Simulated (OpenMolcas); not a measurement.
Run report: AlNH2ClF, excited-state calculation (part 1 of 3)

System: AlNH2ClF, SMILES [NH2][Al]([F])[Cl].
Method: CASSCF/ANO-RCC-VDZP, DKH2 (OpenMolcas 26.06).

The geometry comes from this level: PBE0-D4/def2-TZVP.

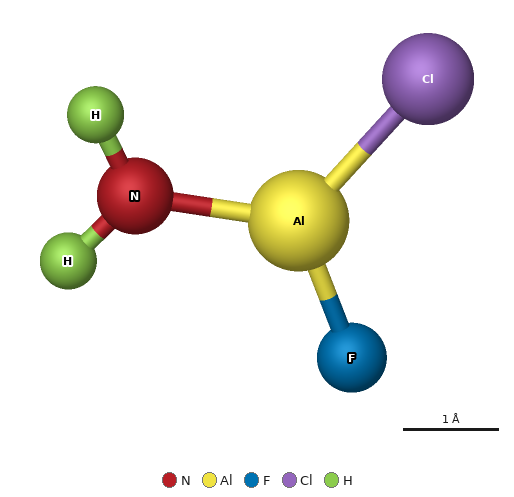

The structure (ball-and-stick view, seen at an oblique angle). Sticks mark near contacts. Bond lengths as drawn: Al–Cl 2.08 Å, Al–F 1.64 Å, Al–N 1.75 Å and H–N 1.01 Å.

Input file:
```
&GATEWAY
 Coord
 6
 angstrom
 N       -0.112300       0.982600      -0.025800
 Al       0.152500      -0.739100       0.092300
 F        1.041800      -1.345500       1.331100
 Cl      -0.641100      -2.049400      -1.313600
 H        0.246300       1.661500       0.624800
 H       -0.645100       1.426000      -0.754900
 Basis=ANO-RCC-VDZP
 Group=NoSym
 RICD

&SEWARD

&RASSCF
 FileOrb=$CurrDir/step2.RasOrb
 Spin=1
 Nactel=8 0 0
 Inactive=20
 Ras2=7
 CIRoot=5 5 1
 OrbListing=Nothing

&RASSI
 NrOfJobIphs=1 all
```

Hardware: 1 thread of Intel Xeon @ 2.90GHz (Ice Lake), 64 GiB of memory available, shared host.

Launched with:
```bash
export MOLCAS_MEM=1860
pymolcas step6.inp > step6.log
```

Output:
```
--- Start Module: gateway ---

                                              &GATEWAY

                       available to each process: 1.9 GB of memory, 1 thread

++    Symmetry information:
      ---------------------

                    Character Table for C1

                             E
                    a        1  x, y, xy, Rz, z, xz, Ry, yz, Rx, I
--

++    Basis set information:
      ----------------------

      Basis set label: N.ANO-RCC...3S2P1D.

      Electronic valence basis set:
      ------------------
      Associated Effective Charge   7.000000 au
      Associated Actual Charge      7.000000 au
      Nuclear Model: Point charge

      Shell  nPrim  nBasis  Cartesian Spherical Contaminant
         s      14       3        X
         p       9       2        X
         d       4       1                 X

      Basis set label: AL.ANO-RCC...4S3P1D.

      Electronic valence basis set:
      ------------------
      Associated Effective Charge  13.000000 au
      Associated Actual Charge     13.000000 au
      Nuclear Model: Point charge

      Shell  nPrim  nBasis  Cartesian Spherical Contaminant
         s      17       4        X
         p      12       3        X
         d       5       1                 X

      Basis set label: F.ANO-RCC...3S2P1D.

      Electronic valence basis set:
      ------------------
      Associated Effective Charge   9.000000 au
      Associated Actual Charge      9.000000 au
      Nuclear Model: Point charge

      Shell  nPrim  nBasis  Cartesian Spherical Contaminant
         s      14       3        X
         p       9       2        X
         d       4       1                 X

      Basis set label: CL.ANO-RCC...4S3P1D.

      Electronic valence basis set:
      ------------------
      Associated Effective Charge  17.000000 au
      Associated Actual Charge     17.000000 au
      Nuclear Model: Point charge

      Shell  nPrim  nBasis  Cartesian Spherical Contaminant
         s      17       4        X
         p      12       3        X
         d       5       1                 X

      Basis set label: H.ANO-RCC...2S1P.

      Electronic valence basis set:
      ------------------
      Associated Effective Charge   1.000000 au
      Associated Actual Charge      1.000000 au
      Nuclear Model: Point charge

      Shell  nPrim  nBasis  Cartesian Spherical Contaminant
         s       8       2        X
         p       4       1        X
--

++    Molecular structure info:
      -------------------------

                    ************************************************
                    **** Cartesian Coordinates / bohr, angstrom ****
                    ************************************************

     Center  Label                x              y              z                     x              y              z
        1      N1              -0.212216       1.856845      -0.048755             -0.112300       0.982600      -0.025800
        2      AL2              0.288183      -1.396697       0.174422              0.152500      -0.739100       0.092300
        3      F3               1.968717      -2.542627       2.515414              1.041800      -1.345500       1.331100
        4      CL4             -1.211503      -3.872805      -2.482344             -0.641100      -2.049400      -1.313600
        5      H5               0.465440       3.139780       1.180701              0.246300       1.661500       0.624800
        6      H6              -1.219062       2.694749      -1.426554             -0.645100       1.426000      -0.754900

                    ***************************************
                    *    InterNuclear Distances / bohr    *
                    ***************************************

               1 N1            2 AL2           3 F3            4 CL4           5 H5            6 H6
    1 N1       0.000000
    2 AL2      3.299354        0.000000
    3 F3       5.539565        3.101225        0.000000
    4 CL4      6.304746        3.929195        6.071307        0.000000
    5 H5       1.901763        4.650122        6.027524        8.087421        0.000000
    6 H6       1.901093        4.644873        7.289112        6.651881        3.135822        0.000000

                    *******************************************
                    *    InterNuclear Distances / angstrom    *
                    *******************************************

               1 N1            2 AL2           3 F3            4 CL4           5 H5            6 H6
    1 N1       0.000000
    2 AL2      1.745943        0.000000
    3 F3       2.931412        1.641097        0.000000
    4 CL4      3.336328        2.079241        3.212797        0.000000
    5 H5       1.006369        2.460739        3.189628        4.279679        0.000000
    6 H6       1.006015        2.457961        3.857232        3.520024        1.659405        0.000000

                    **************************************
                    *    Valence Bond Angles / degree    *
                    **************************************
                          Atom centers                 Phi
                      5 H5       1 N1       6 H6       111.10
--

            Nuclear Potential Energy            197.66346646 au

--- Stop Module: gateway /rc=_RC_ALL_IS_WELL_ ---
--- Module gateway spent 1 second ---

--- Start Module: seward ---

                                              &SEWARD

                       available to each process: 1.9 GB of memory, 1 thread

               SEWARD will generate:
                  Multipole Moment integrals up to order  2
                  Kinetic Energy integrals
                  Nuclear Attraction integrals (point charge)
                  One-Electron Hamiltonian integrals
                  Velocity integrals
                  Relativistic Douglas-Kroll-Hess integrals:
                    - Parametrization         : EXP
                    - DKH order of Hamiltonian: 2
                    - DKH order of Properties : 0
                         - multipole moment operators
                         - electric potential operators
                         - contact operators
                  Orbital angular momentum around ( -0.0095  -1.9546  -0.3634 )
                  Velocity quadrupole around ( -0.0095  -1.9546  -0.3634 )
                  Atomic mean-field integrals
                  RI decomposed two-electron repulsion integrals stored Cholesky style
                   - acCD auxiliary basis
                   - CD Threshold:   1.00E-04

                   Integrals are discarded if absolute value <: 1.00E-14
                   Integral cutoff threshold is set to       <: 1.00E-16

            Nuclear Potential Energy            197.66346646 au

      Basis set specifications :
      Symmetry species         a
      Basis functions           74

--- Stop Module: seward /rc=_RC_ALL_IS_WELL_ ---
--- Module seward spent 1 second ---

--- Start Module: rasscf ---

                                              &RASSCF

                       available to each process: 1.9 GB of memory, 1 thread

      Header of the ONEINT file:
      --------------------------

      OrdInt status: non-squared

      Cartesian coordinates in angstrom:
      -----------------------------------------------------
      No.  Label        X            Y            Z
      -----------------------------------------------------
       1   N1        -0.11230000   0.98260000  -0.02580000
       2   AL2        0.15250000  -0.73910000   0.09230000
       3   F3         1.04180000  -1.34550000   1.33110000
       4   CL4       -0.64110000  -2.04940000  -1.31360000
       5   H5         0.24630000   1.66150000   0.62480000
       6   H6        -0.64510000   1.42600000  -0.75490000
      -----------------------------------------------------
      Nuclear repulsion energy =  197.66346646

++    Wave function specifications:
      -----------------------------

      Number of closed shell electrons          40
      Number of electrons in active shells       8
      Max number of holes in RAS1 space          0
      Max nr of electrons in RAS3 space          0
      Number of inactive orbitals               20
      Number of active orbitals                  7
      Number of secondary orbitals              47
      Spin quantum number                      0.0
      State symmetry                             1
--

++    Orbital specifications:
      -----------------------

      Symmetry species                           1
                                                 a
      Frozen orbitals                            0
      Inactive orbitals                         20
      Active orbitals                            7
      RAS1 orbitals                              0
      RAS2 orbitals                              7
      RAS3 orbitals                              0
      Secondary orbitals                        47
      Deleted orbitals                           0
      Number of basis functions                 74
--

++    CI expansion specifications:
      ----------------------------

      Number of CSFs                           490
      Number of spin combinations              630
      Number of determinants                  1225
      Number of root(s) required                 5
      Root chosen for geometry opt.              5
      CI roots used                              1     2     3     4     5
      weights                                0.200 0.200 0.200 0.200 0.200
      highest root included in the CI            5
      max. size of the explicit Hamiltonian    200
--

++    Optimization specifications:
      ----------------------------

      RASSCF algorithm: LK RI/DF
      Maximum number of macro iterations       200
      Maximum number of SX iterations          100
      Threshold for RASSCF energy            1.000E-08
      Threshold for max MO rotation          1.000E-01
      Threshold for max BLB element          1.000E-04
      Level shift parameter                  5.000E-01
      Make Quasi-Newton update
--

      The MO-coefficients are taken from the file:
      step2.RasOrb
      Title: RASSCF average (pseudo-natural) orbitals

      Total molecular charge    0.00

      ************************************************************************************************************************
      *                                            Wave function control section                                             *
      ************************************************************************************************************************

                                         RASSCF iterations: Energy and convergence statistics
                                         ----------------------------------------------------

          iter iter root      energy       change     param      element    value   shift minimum  type update hh:mm:ss
 Nr of preliminary CI iterations:   3
        1   1    4    0  -858.48031739    0.00E+00   3.01E-04   24  45 1  3.30E-05   0.33   0.00    SX    NO    0:00:00
        2   1    4    0  -858.48031740   -1.28E-08* -9.66E-05   14  61 1  6.59E-06   0.33   0.00    SX    NO    0:00:00
        3   1    3    0  -858.48031740   -1.46E-09  -4.20E-05   25  30 1  3.46E-06   0.33   0.00    SX    NO    0:00:00
        4   5    4    0  -858.48031962   -2.22E-06* -2.10E-04   24  45 1 -2.51E-05   0.33   0.00    SX    NO    0:00:00
        5   1    4    0  -858.48031962   -6.37E-09   1.70E-04   16  43 1  1.60E-05   0.33   1.27    QN   YES    0:00:00
      Convergence after  5 iterations
        6   3    4    0  -858.48031962   -3.12E-09   1.70E-04   24  45 1  1.17E-05   0.33   1.27    QN   YES    0:00:00

      ************************************************************************************************************************
                                                      Wave function printout:
                       occupation of active orbitals, and spin coupling of open shells (u,d: Spin up or down)
      ************************************************************************************************************************

      Note: transformation to natural orbitals
      has been made, which may change the order of the CSFs.

      printout of CI-coefficients larger than  0.05 for root  1
      energy=    -858.699894
      conf/sym  1111111     Coeff  Weight
             1  2222000  -0.97806 0.95660
             4  222u0d0  -0.15732 0.02475
             6  2220020   0.05019 0.00252
            51  u222d00  -0.05392 0.00291

      printout of CI-coefficients larger than  0.05 for root  2
      energy=    -858.488193
      conf/sym  1111111     Coeff  Weight
             2  222ud00   0.91668 0.84030
             5  2220ud0  -0.09503 0.00903
             7  222u00d   0.34296 0.11762
            11  22u2d00  -0.06757 0.00457
            15  22uudd0   0.08030 0.00645
            52  u22d200  -0.05548 0.00308
            61  u22ud0d   0.05452 0.00297

      printout of CI-coefficients larger than  0.05 for root  3
      energy=    -858.418416
      conf/sym  1111111     Coeff  Weight
             2  222ud00  -0.30898 0.09547
             5  2220ud0   0.05057 0.00256
             7  222u00d   0.91394 0.83529
             9  22200ud  -0.06616 0.00438
            11  22u2d00   0.17841 0.03183
            15  22uudd0  -0.08071 0.00651
            53  u2220d0  -0.06002 0.00360
```

Run time: the OpenMolcas run behind this (6 atoms in its input) needed 7.5 s of wall time on one thread of Intel Xeon Platinum 8375C (Ice Lake). The machine was shared with other jobs.
